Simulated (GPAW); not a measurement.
# Collinear magnetic orders of linear Fe chain, spacing 2.458 A with GPAW, part 2 of 2

A self-consistent run ends on one state, which hangs on the start. Several orders of linear Fe chain, spacing 2.458 A are started in GPAW and their energies compared.

GPAW 26.7.0; LDA; plane waves with GPAW's PAW setups, scalar-relativistic.

So far. Step 2 (Start 1: ferro +): After 19 cycles the largest moment stands at 3.09 μB.

**3. Run 2 (antiferro q=(0,0,1/2) +-)**

Reversing part of the moments tests the sign of the couplings between them.

This order needs a doubled cell of 2 atoms. Its mesh is chosen so that both cells sample the same points.

order2.py

```python
import json
import numpy as np
from ase import Atoms
from ase.parallel import paropen, parprint
from gpaw import GPAW

atoms = Atoms(['Fe', 'Fe'],
    cell=[[12.0, 0.0, 0.0],
         [0.0, 12.0, 0.0],
         [0.0, 0.0, 4.916]],
    scaled_positions=[[0.5, 0.5, 0.0],
         [0.5, 0.5, 0.5]],
    pbc=True,
    magmoms=[2.8, -2.8])
atoms.calc = GPAW(mode={'name': 'pw', 'ecut': 550},
    xc='LDA',
    kpts={'size': (1, 1, 6), 'gamma': True},
    occupations={'name': 'fermi-dirac', 'width': 0.1},
    convergence={'density': 1e-05, 'energy': 1e-05},
    maxiter=200,
    txt='order2.txt')
e = atoms.get_potential_energy(force_consistent=True)
res = {'free_energy': e, 'energy_sigma0': atoms.get_potential_energy(), 'fermi_energy': atoms.calc.get_fermi_level()}
res['moments'] = atoms.get_magnetic_moments().tolist()
res['total'] = atoms.get_magnetic_moment()
parprint('site moments (muB):', np.round(res['moments'], 3))
parprint(f"total moment: {res['total']:.3f} muB")
parprint(f'free energy: {e:.6f} eV')
atoms.calc.write('order2.gpw')
with paropen('results.json', 'w') as f:
    json.dump(res, f)
```

Started as:

```bash
OMP_NUM_THREADS=1 python3 order2.py > order2.log
```

Numbers of over 12 decimals in the logs are rounded to 6 here.

Log:

```text
site moments (muB): [ 2.872 -2.871]
total moment: 0.000 muB
free energy: -11.184399 eV

--- order2.txt ---
Input parameters:
  mode=PW(ecut=550),
  convergence={'density': 1e-05, 'energy': 1e-05},
  kpts=MonkhorstPack(size=(1, 1, 6), gamma=True),
  maxiter=200,
  occupations=Occupations(name='fermi-dirac', width=0.1),
  xc=XC(name='LDA')

Diagonalizing LCAO Hamiltonian
Converting LCAO to pw mode
        .----------------------------.
       /|                            |
      / |                            |
     /  |                            |
    /   |                            |
   /    |                            |
  /     .----------------------------.
 *     /           Fe               /
 |    /                            /
 |   /                            /
 |  /              Fe            /
 | /                            /
 |/                            /
 *----------------------------*

Atoms  # Å, Bohr magnetons
|   | symbol |        x |        y |        z |    initial magnetic moments |
|---|--------|----------|----------|----------|-----------------------------|
| 0 |     Fe | 6.000000 | 6.000000 | 0.000000 | ( 0.0000,  0.0000,  2.8000) |
| 1 |     Fe | 6.000000 | 6.000000 | 2.458000 | ( 0.0000,  0.0000, -2.8000) |

Unit cell  # Å
| periodic |         x |         y |        z |   lengths |    angles |
|----------|-----------|-----------|----------|-----------|-----------|
|      yes | 12.000000 |  0.000000 | 0.000000 | 12.000000 | 90.000000 |
|      yes |  0.000000 | 12.000000 | 0.000000 | 12.000000 | 90.000000 |
|      yes |  0.000000 |  0.000000 | 4.916000 |  4.916000 | 90.000000 |

Number of symmetries: 16

BZ-sampling:
  Number of BZ points: 6
  Number of IBZ points: 4

  Monkhorst-Pack size: [1, 1, 6]
  Monkhorst-Pack shift: [0.0, 0.0, 0.083333]

Plane wave coefficients: 20779
Cutoff: 550.0 eV

Spin-components: 2 (collinear spins)
Bands:           14
Projectors:      12
Spin-degeneracy: 1
Datatype:        complex128

Parallelization:
  kpt:    1
  domain: 1
  band:   1

Density:
  Valence electrons: 16.0
  Components: 2
  Grid points: [70 70 27]
  Charge: 0.0  # |e|

Potential:
  Grid points: [70 70 27]

[... setups left out ...]
Reference energy: -69115.878741  # eV

eigensolver:
  PPCG
  Converge bands: occupied
  niter=2

density mixing:
  MSR1-Mixer
  Pratt-step length: 0.05
  Maximum mixing coefficient: 0.75
  Old densities: 10
  SVD Regularization: 0.005
  Good broyden scale: 1.0
  Trust region scale: 1.0
  Backstep threshold: 4.0
  History deletion threshold: 6.0
  Fourier metric: weight=20.0, sigma=0.015

occupation numbers:
  Fermi-Dirac:
    width: 0.1000  # eV

poisson solver:
  ecut: 4400.0  # eV

xc functional:
  name: None

convergence criteria:
- Maximum integral of absolute [dens]ity change: 1e-05 electrons / valence electron
- Maximum [total energy] change in last 3 cyles: 1e-05 eV / valence electron
- Maximum integral of absolute [eigenst]ate change: 4e-08 eV^2 / valence electron
maximum number of iterations: 200

SCF iterations
|iter     |      energy | eigst |  dens |  magmom |
|---------|-------------|-------|-------|---------|
|iter:   1|       0s |  -12.339228 | +0.20 |       |  +0.0000|
|iter:   2|       1s |  -11.711180 | -1.08 | -0.59 |  -0.0000|
|iter:   3|       3s |  -10.927561 | -0.43 | -0.67 |  +0.0006|
|iter:   4|       4s |  -10.954769 | -1.48 | -1.02 |  -0.0125|
|iter:   5|       6s |  -11.253342 | -1.44 | -0.88 |  +0.0368|
|iter:   6|       7s |  -10.929396 | -1.50 | -0.52 |  +0.0017|
|iter:   7|       9s |  -10.937109 | -1.95 | -1.32 |  +0.0003|
|iter:   8|      10s |  -10.956531 | -2.21 | -1.63 |  +0.0001|
|iter:   9|      12s |  -10.958398 | -2.38 | -1.58 |  +0.0012|
|iter:  10|      13s |  -10.962823 | -3.48 | -1.85 |  -0.0008|
|iter:  11|      15s |  -10.963033 | -3.85 | -2.39 |  -0.0008|
|iter:  12|      16s |  -10.963061 | -4.40 | -2.75 |  -0.0004|
|iter:  13|      18s |  -10.963177c| -4.90 | -3.19 |  -0.0002|
|iter:  14|      19s |  -10.963286 | -5.37 | -3.46 |  -0.0001|
|iter:  15|      21s |  -10.963352 | -5.62 | -3.82 |  -0.0000|
|iter:  16|      22s |  -10.963360c| -5.83 | -3.95 |  +0.0000|
|iter:  17|      24s |  -10.963359c| -6.03 | -4.15 |  +0.0001|
|iter:  18|      25s |  -10.963354c| -6.23 | -3.83 |  +0.0001|
|iter:  19|      27s |  -10.963369c| -6.59 | -4.13 |  +0.0000|
|iter:  20|      28s |  -10.963360c| -6.79 | -4.42 |  +0.0000|
|iter:  21|      29s |  -10.963360c| -7.17 | -5.01c|  +0.0000|
|iter:  22|      30s |  -10.963357c| -7.23 | -5.11c|  +0.0000|
|iter:  23|      31s |  -10.963357c| -7.55c| -5.02c|  +0.0000|

Converged in 23 steps
Energy contributions relative to reference atoms: (reference = -69115.878741)

Energy contributions:
  Kinetic:          25.558215
  Coulomb:         -20.788529
  Zero:             -0.086992
  External:          0.000000
  Xc:              -15.425009
  Entropy:          -0.442084
  Spinorbit:         0.000000
  ----------------------------
  Free energy:     -11.184399
  Extrapolated:    -10.963357

dipole moment: (-0.000120, -0.000120, -11.959497)  # |e|*Ang

Total magnetic moment: (0.000000, 0.000000, 0.000006)

Local magnetic moments
|        x |        y |         z |
|----------|----------|-----------|
| 0.000000 | 0.000000 |  2.871507 |  # Fe   0
| 0.000000 | 0.000000 | -2.871498 |  # Fe   1

Fermi level: -3.654
Eigenvalues  # (at kpt = [0.000, 0.000, 0.000])
| band index |      eig [eV] | occ [0-1] |      eig [eV] | occ [0-1] |
|------------|---------------|-----------|---------------|-----------|
|          0 |        -7.532 |     1.000 |        -7.532 |     1.000 |
|          1 |        -6.406 |     1.000 |        -6.406 |     1.000 |
|          2 |        -6.397 |     1.000 |        -6.397 |     1.000 |
|          3 |        -6.317 |     1.000 |        -6.317 |     1.000 |
|          4 |        -6.317 |     1.000 |        -6.317 |     1.000 |
|          5 |        -5.920 |     1.000 |        -5.920 |     1.000 |
|          6 |        -3.516 |     0.201 |        -3.516 |     0.201 |
|          7 |        -3.509 |     0.190 |        -3.509 |     0.190 |
|          8 |        -3.332 |     0.039 |        -3.332 |     0.039 |
|          9 |        -3.332 |     0.039 |        -3.332 |     0.039 |
|         10 |        -3.303 |     0.029 |        -3.303 |     0.029 |
|         11 |        -2.112 |     0.000 |        -2.112 |     0.000 |
|         12 |        -2.112 |     0.000 |        -2.112 |     0.000 |
|         13 |        -0.927 |     0.000 |        -0.927 |     0.000 |

No gap
No difference between direct/indirect transitions
```

Wall time 35 s (1 MPI rank of AMD EPYC 9R45, shared host); peak memory 0.49 GiB.

Spin moment in the augmentation sphere by atom:

```
atom  spin moment in the augmentation sphere (μB)
 Fe1                                         2.87
 Fe2                                        -2.87
```

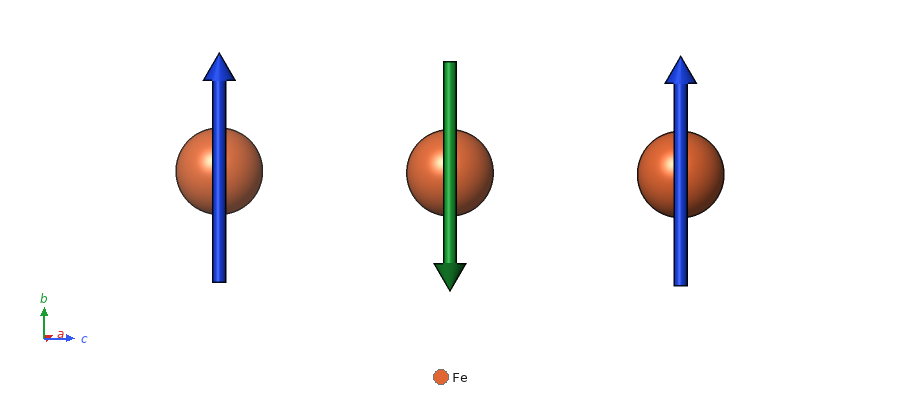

Spin moment in the augmentation sphere as arrows, the longest 2.87 μB. Up and down stand for the sign. Arrows give size and sign along the axis of quantisation, drawn up and down the page. The two directions have two colours. Some periodic images of atoms are drawn too.

Read from the output:

- magnetization: 0 μB
- final state: antiferromagnetic

It lies 339 meV a seeded atom over the first start, and its largest moment is 2.87 μB against 3.09 μB.

**4. Run 3 (no spin polarisation)**

A run without seeds gives the energy of the state without moments.

nospin.py

```python
import json
import numpy as np
from ase import Atoms
from ase.parallel import paropen, parprint
from gpaw import GPAW

atoms = Atoms(['Fe'],
    cell=[[12.0, 0.0, 0.0],
         [0.0, 12.0, 0.0],
         [0.0, 0.0, 2.458]],
    scaled_positions=[[0.5, 0.5, 0.0]],
    pbc=True)
atoms.calc = GPAW(mode={'name': 'pw', 'ecut': 550},
    xc='LDA',
    kpts={'size': (1, 1, 12), 'gamma': True},
    occupations={'name': 'fermi-dirac', 'width': 0.1},
    convergence={'density': 1e-05, 'energy': 1e-05},
    maxiter=200,
    txt='nospin.txt')
e = atoms.get_potential_energy(force_consistent=True)
res = {'free_energy': e, 'energy_sigma0': atoms.get_potential_energy(), 'fermi_energy': atoms.calc.get_fermi_level()}
parprint(f'free energy: {e:.6f} eV')
atoms.calc.write('nospin.gpw')
with paropen('results.json', 'w') as f:
    json.dump(res, f)
```

Started as:

```bash
OMP_NUM_THREADS=1 python3 nospin.py > nospin.log
```

Log:

```text
free energy: -4.628269 eV

--- nospin.txt ---
Input parameters:
  mode=PW(ecut=550),
  convergence={'density': 1e-05, 'energy': 1e-05},
  kpts=MonkhorstPack(size=(1, 1, 12), gamma=True),
  maxiter=200,
  occupations=Occupations(name='fermi-dirac', width=0.1),
  xc=XC(name='LDA')

Diagonalizing LCAO Hamiltonian
Converting LCAO to pw mode
        .----------------------------.
       /|                            |
[...]
|------------|---------------|-----------|
|          0 |        -7.493 |     2.000 |
|          1 |        -5.377 |     1.999 |
|          2 |        -4.923 |     1.948 |
|          3 |        -4.923 |     1.948 |
|          4 |        -3.930 |     0.004 |
|          5 |        -3.930 |     0.004 |
|          6 |        -2.104 |     0.000 |
|          7 |        -2.104 |     0.000 |
|          8 |         0.184 |     0.000 |

No gap
No difference between direct/indirect transitions


[key lines of the parts left out:]
Free energy:      -4.628269
Converged in 17 steps
dipole moment: (-0.000060, -0.000060, -5.955476)  # |e|*Ang
Fermi level: -4.561
```

Elapsed: 7.6 s, on 1 MPI rank; peak memory 0.24 GiB.

This step gave:

| Property | Result |
| --- | --- |
| final state | non-magnetic (no spin polarisation) |

It lies 1303 meV a seeded atom over the first start.

**5. The states side by side**

These are free energies at a smearing of 0.1 eV, so its entropy term is in the differences. They are divided by the number of seeded atoms, so that cells of unlike size compare. Wavevectors q in the names are fractions of the reciprocal vectors of the first run's cell.

Orders:

```
                   start        final state  typed order kept  energy over the lowest (meV a seeded atom)  largest site moment (μB)  net moment (μB a primitive cell)  mesh matched  CPU time (s)
                 ferro +      ferromagnetic               yes                                           0                     3.088                             3.493           yes         13.09
antiferro q=(0,0,1/2) +-  antiferromagnetic               yes                                       338.8                     2.872                                 0           yes         35.08
    no spin polarisation       non-magnetic                 -                                        1303                         0                                 0           yes           7.5
```

**6. Summary of results**

* lowest state found: ferromagnetic (typed ferro +)
* largest site moment: 3.09 μB
* next state: antiferromagnetic, 339 meV a seeded atom higher
* energy gained by spin polarisation: 1303 meV a seeded atom

**Reading.** The lowest state found is ferromagnetic, reached from the start ferro +, with moments up to 3.09 μB. The next state costs 339 meV a seeded atom. This is the lowest of 3 finished starts, no proof of the ground state.

[Logs and program files are shortened in this print: banners, set-up blocks, solver, clock and traceback lines can be left out without a mark of their own.]

[Logs are printed without paths, hosts, clocks, repeated set-up lines and the standing remarks that a program may print on its own settings, such as how far it seeks lower states.]

[Hosts, paths, dates, database ids (printed as entryN), source tags and the programs' standing remarks are cut or masked in the printed files.]

[Where a cell is said to come from a database of computed structures, the database is the Materials Project.]
